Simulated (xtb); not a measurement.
## Geometry relaxation, with input and output: SiF2 (part 1 of 2)

System: SiF2, multiplicity 3, SMILES F[Si]F.
Method: GFN1-xTB, ALPB solvent dioxane (xtb 6.7.1).

The geometry comes from this level: GFN2-xTB.

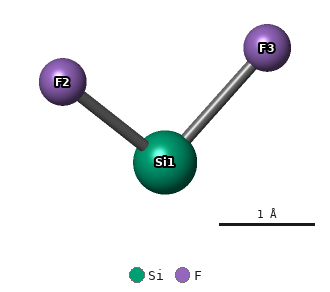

Figure 1. The starting structure (ball-and-stick view, seen at a tilt; atoms are numbered from 1 in the order of the input).

**Input (mol.sdf)**
```

     RDKit          3D

  3  2  0  0  0  0  0  0  0  0999 V2000
    0.0042   -0.0077   -0.7448 Si  0  0  0  0  0  2  0  0  0  0  0  0
    1.1659   -0.0173    0.3806 F   0  0  0  0  0  0  0  0  0  0  0  0
   -1.1702    0.0250    0.3642 F   0  0  0  0  0  0  0  0  0  0  0  0
  2  1  1  0
  3  1  1  0
M  RAD  1   1   3
M  END
$$$$
```

**File input.inp**
```
$chrg 0
$spin 2
$end
```

Run on 1 thread of Arm Neoverse V1, 24 GiB of memory available, shared host.

Command:
```bash
xtb mol.sdf --pop --json --gfn 1 -I input.inp --alpb dioxane -o vtight > run.log
```

**What the program printed**
```
* xtb version 6.7.1
   ID    Z sym.   atoms
    1   14 Si     1
    2    9 F      2, 3

           -------------------------------------------------
          |                Calculation Setup                |
           -------------------------------------------------

          program call               : xtb mol.sdf --pop --json --gfn 1 -I input.inp --alpb dioxane -o vtight
          coordinate file            : mol.sdf
          omp threads                :                     1

           -------------------------------------------------
          |                 G F N 1 - x T B                 |
           -------------------------------------------------

      * Hamiltonian:
        H0-scaling (s, p, d)           1.850000    2.250000    2.000000
        zeta-weighting                 0.000000
      * Dispersion:
        s8                             2.400000
        a1                             0.630000
        a2                             5.000000
        s9                             0.000000
      * Repulsion:
        kExp                           1.500000
        rExp                           1.000000
      * Coulomb:
        alpha                          2.000000
        third order                    atomic
        anisotropic                    false
      * Halogen bond correction:
        rad-scale                      1.300000
        damping                        0.440000

      * Solvation model:               ALPB
        Solvent                        dioxane
        Parameter file                 internal GFN1-xTB/ALPB
        Dielectric constant                2.2099E+00
        Reference state                gsolv [1 M gas/solution]
        Free energy shift                  2.6303E-03 Eh       1.6505E+00 kcal/mol
        Temperature                        2.9815E+02 K
        Density                            1.0300E+00 kg/L
        Solvent mass                       8.8110E+01 g/mol
        Interaction kernel             P16
        Born radius scaling (c1)           1.0935E+00
        Born radii integrator          GBOBC
        Born offset                        0.0000E+00 a0       0.0000E+00 AA
        H-bond correction              true
        Ion screening                  false
        Surface tension                    1.0000E-05 Eh       1.5569E+01 dyn/cm
        Grid points                               230 per atom

          ...................................................
          :                      SETUP                      :
          :.................................................:
          :  # basis functions                  18          :
          :  # atomic orbitals                  17          :
          :  # shells                            7          :
          :  # electrons                        18          :
          :  # halogen bonds                     0          :
          :  max. iterations                   250          :
          :  Hamiltonian                  GFN1-xTB          :
          :  restarted?                      false          :
          :  GBSA solvation                   true          :
          :  PC potential                    false          :
          :  electronic temp.          300.0000000     K    :
          :  accuracy                    1.0000000          :
          :  -> integral cutoff          0.2500000E+02      :
          :  -> integral neglect         0.1000000E-07      :
          :  -> SCF convergence          0.1000000E-05 Eh   :
          :  -> wf. convergence          0.2000000E-04 e    :
          :  Broyden damping             0.4000000          :
          :  net charge                          0          :
          :  unpaired electrons                  2          :
          ...................................................

 iter      E             dE          RMSdq      gap      omega  full diag
   1    -12.0752819 -0.120753E+02  0.624E+00    1.75       0.0  T
   2    -12.0831363 -0.785447E-02  0.397E+00    1.82       1.0  T
   3    -12.0785358  0.460049E-02  0.130E+00    1.84       1.0  T
   4    -12.0854361 -0.690030E-02  0.125E-01    1.86       1.0  T
   5    -12.0854498 -0.136304E-04  0.359E-02    1.86       1.6  T
   6    -12.0854555 -0.572754E-05  0.196E-03    1.86      29.4  T
   7    -12.0854555 -0.204186E-07  0.115E-04    1.86     504.0  T
   8    -12.0854555  0.500915E-10  0.121E-04    1.86     478.5  T

   *** convergence criteria satisfied after 8 iterations ***

         #    Occupation            Energy/Eh            Energy/eV
      -------------------------------------------------------------
         1        2.0000           -0.8530218             -23.2119
       ...           ...                  ...                  ...
         4        2.0000           -0.5761031             -15.6766
         5        2.0000           -0.5680276             -15.4568
         6        2.0000           -0.5617173             -15.2851
         7        2.0000           -0.5576562             -15.1746
         8        2.0000           -0.5367658             -14.6061
         9        1.0000           -0.4522651             -12.3068
        10        1.0000           -0.2580240              -7.0212 (HOMO)
        11                         -0.1898457              -5.1660 (LUMO)
        12                         -0.1640818              -4.4649
        13                         -0.0059006              -0.1606
        14                          0.0024061               0.0655
        15                          0.1012171               2.7543
       ...                                ...                  ...
        17                          0.6638406              18.0640
      -------------------------------------------------------------
                  HL-Gap            0.0681783 Eh            1.8552 eV
             Fermi-level           -0.3592251 Eh           -9.7750 eV

 transition dipole moment (au) for excitation:           9          10
     X       Y       Z
   0.0205   1.1301  -0.0116  total (au/Debye):    1.130   2.873
 dE (eV)             :    5.286
 oscillator strength :  0.23397E+00

 SCC (total)                   0 d,  0 h,  0 min,  0.002 sec
 SCC setup                      ...        0 min,  0.000 sec (  4.320%)
 Dispersion                     ...        0 min,  0.000 sec (  0.503%)
 classical contributions        ...        0 min,  0.000 sec (  0.182%)
 integral evaluation            ...        0 min,  0.000 sec ( 19.832%)
 iterations                     ...        0 min,  0.001 sec ( 24.100%)
 molecular gradient             ...        0 min,  0.000 sec ( 21.688%)
 printout                       ...        0 min,  0.001 sec ( 28.860%)

         :::::::::::::::::::::::::::::::::::::::::::::::::::::
         ::                     SUMMARY                     ::
         :::::::::::::::::::::::::::::::::::::::::::::::::::::
         :: total energy             -12.065430782669 Eh    ::
         :: w/o Gsasa/hb/shift       -12.071275200617 Eh    ::
         :: gradient norm              0.025875375283 Eh/a0 ::
         :: HOMO-LUMO gap              1.855226781388 eV    ::
         ::.................................................::
         :: SCC energy               -12.085455516823 Eh    ::
         :: -> electrostatic           0.019690360752 Eh    ::
         :: -> Gsolv                   0.003643156799 Eh    ::
         ::    -> Gelec               -0.002201261149 Eh    ::
         ::    -> Gsasa                0.003214118490 Eh    ::
         ::    -> Ghb                  0.000000000000 Eh    ::
         ::    -> Gshift               0.002630299458 Eh    ::
         :: repulsion energy           0.020402606438 Eh    ::
         :: dispersion energy         -0.000377872284 Eh    ::
         :: halogen bond corr.         0.000000000000 Eh    ::
         :: add. restraining           0.000000000000 Eh    ::
         :: total charge              -0.000000000000 e     ::
         :::::::::::::::::::::::::::::::::::::::::::::::::::::

      -----------------------------------------------------------
     |                   =====================                   |
     |                        A N C O P T                        |
     |                   =====================                   |
     |               Approximate Normal Coordinate               |
     |                Rational Function Optimizer                |
      -----------------------------------------------------------

          ...................................................
          :                      SETUP                      :
          :.................................................:
          :   optimization level         verytight          :
          :   max. optcycles                   200          :
          :   ANC micro-cycles                  20          :
          :   degrees of freedom                 3          :
          :.................................................:
          :   RF solver                   davidson          :
          :   write xtbopt.log                true          :
          :   linear?                        false          :
          :   energy convergence         0.1000000E-06 Eh   :
          :   grad. convergence          0.2000000E-03 Eh/α :
          :   maximum RF displ.          1.0000000          :
          :   Hlow (freq-cutoff)         0.1000000E-01      :
          :   Hmax (freq-cutoff)         5.0000000          :
          :   S6 in model hess.         20.0000000          :
          ...................................................

generating ANC from exact Hessian ...
Using Lindh-Hessian (1995)
 Shifting diagonal of input Hessian by    0.0000000000000000
 Lowest  eigenvalues of input Hessian
    0.000000    0.000000    0.000000    0.000000    0.000000    0.000000
    0.165727    1.519085    1.530664
 Highest eigenvalues
    0.000000    0.000000    0.000000    0.165727    1.519085    1.530664

........................................................................
.............................. CYCLE    1 ..............................
........................................................................

 iter      E             dE          RMSdq      gap      omega  full diag
   1    -12.0854555 -0.120855E+02  0.958E-07    1.86       0.0  T
   2    -12.0854555  0.106581E-13  0.392E-07    1.86  100000.0  T
   3    -12.0854555 -0.710543E-14  0.695E-08    1.86  100000.0  T
     SCC iter.                  ...        0 min,  0.000 sec
     gradient                   ...        0 min,  0.000 sec
 * total energy  :   -12.0654308 Eh     change       -0.5815082E-10 Eh
   gradient norm :     0.0258754 Eh/α   predicted     0.0000000E+00 (-100.00%)
   displ. norm   :     0.1518520 α      lambda       -0.3915280E-02
   maximum displ.:     0.1518435 α      in ANC's #1, #2, #3, ...

........................................................................
.............................. CYCLE    2 ..............................
........................................................................

 iter      E             dE          RMSdq      gap      omega  full diag
   1    -12.0874043 -0.120874E+02  0.411E-02    2.03       0.0  T
   2    -12.0874049 -0.582082E-06  0.204E-02    2.03       2.8  T
   3    -12.0874048  0.574504E-07  0.122E-02    2.03       4.7  T
   4    -12.0874051 -0.211203E-06  0.207E-04    2.03     278.4  T
   5    -12.0874051 -0.644178E-10  0.982E-05    2.03     588.2  T
   6    -12.0874051 -0.201972E-11  0.557E-07    2.03  100000.0  T
     SCC iter.                  ...        0 min,  0.000 sec
     gradient                   ...        0 min,  0.000 sec
 * total energy  :   -12.0684657 Eh     change       -0.3034909E-02 Eh
   gradient norm :     0.0153025 Eh/α   predicted    -0.2002780E-02 ( -34.01%)
   displ. norm   :     0.1986549 α      lambda       -0.2955216E-02
   maximum displ.:     0.1985642 α      in ANC's #1, #2, #3, ...

........................................................................
.............................. CYCLE    3 ..............................
........................................................................

 iter      E             dE          RMSdq      gap      omega  full diag
   1    -12.0879201 -0.120879E+02  0.573E-02    2.28       0.0  T
   2    -12.0879202 -0.958607E-07  0.347E-02    2.28       1.7  T
   3    -12.0879202  0.169655E-07  0.275E-03    2.28      21.0  T
   4    -12.0879202 -0.287489E-07  0.110E-03    2.28      52.6  T
   5    -12.0879202 -0.963055E-09  0.406E-04    2.28     142.1  T
   6    -12.0879202 -0.174907E-09  0.972E-07    2.28   59417.7  T
   7    -12.0879202 -0.177636E-14  0.581E-07    2.28   99374.9  T
     SCC iter.                  ...        0 min,  0.000 sec
     gradient                   ...        0 min,  0.000 sec
 * total energy  :   -12.0703599 Eh     change       -0.1894251E-02 Eh
   gradient norm :     0.0101274 Eh/α   predicted    -0.1535920E-02 ( -18.92%)
   displ. norm   :     0.0967655 α      lambda       -0.5258241E-03
   maximum displ.:     0.0962132 α      in ANC's #1, #2, #3, ...

........................................................................
.............................. CYCLE    4 ..............................
........................................................................

 iter      E             dE          RMSdq      gap      omega  full diag
   1    -12.0878905 -0.120879E+02  0.229E-02    2.23       0.0  T
   2    -12.0878905 -0.764849E-07  0.126E-02    2.23       4.6  T
   3    -12.0878905  0.294395E-07  0.475E-03    2.23      12.2  T
   4    -12.0878905 -0.459897E-07  0.450E-04    2.23     128.3  T
   5    -12.0878905 -0.914042E-10  0.198E-04    2.23     291.3  T
   6    -12.0878905 -0.130083E-10  0.353E-07    2.23  100000.0  T
     SCC iter.                  ...        0 min,  0.000 sec
     gradient                   ...        0 min,  0.000 sec
 * total energy  :   -12.0707040 Eh     change       -0.3440530E-03 Eh
   gradient norm :     0.0091062 Eh/α   predicted    -0.2653730E-03 ( -22.87%)
   displ. norm   :     0.0480200 α      lambda       -0.1424124E-03
   maximum displ.:     0.0466208 α      in ANC's #1, #2, #3, ...

........................................................................
.............................. CYCLE    5 ..............................
........................................................................

 iter      E             dE          RMSdq      gap      omega  full diag
   1    -12.0881940 -0.120882E+02  0.176E-02    2.19       0.0  T
   2    -12.0881950 -0.101729E-05  0.812E-03    2.19       7.1  T
   3    -12.0881953 -0.255718E-06  0.309E-03    2.19      18.7  T
   4    -12.0881953 -0.218453E-08  0.344E-04    2.19     167.9  T
   5    -12.0881953 -0.564881E-11  0.104E-04    2.19     556.2  T
   6    -12.0881953 -0.407674E-11  0.930E-07    2.19   62050.5  T
     SCC iter.                  ...        0 min,  0.000 sec
     gradient                   ...        0 min,  0.000 sec
 * total energy  :   -12.0708032 Eh     change       -0.9917495E-04 Eh
   gradient norm :     0.0068947 Eh/α   predicted    -0.7137006E-04 ( -28.04%)
   displ. norm   :     0.0266473 α      lambda       -0.7466132E-04
   maximum displ.:     0.0235641 α      in ANC's #1, #2, #3, ...

........................................................................
.............................. CYCLE    6 ..............................
........................................................................
```

Timing: the xtb run behind this (3 atoms in its input) took 0.03 s (wall time) on one thread of Arm Neoverse V1. The machine was shared, so the time is rough.
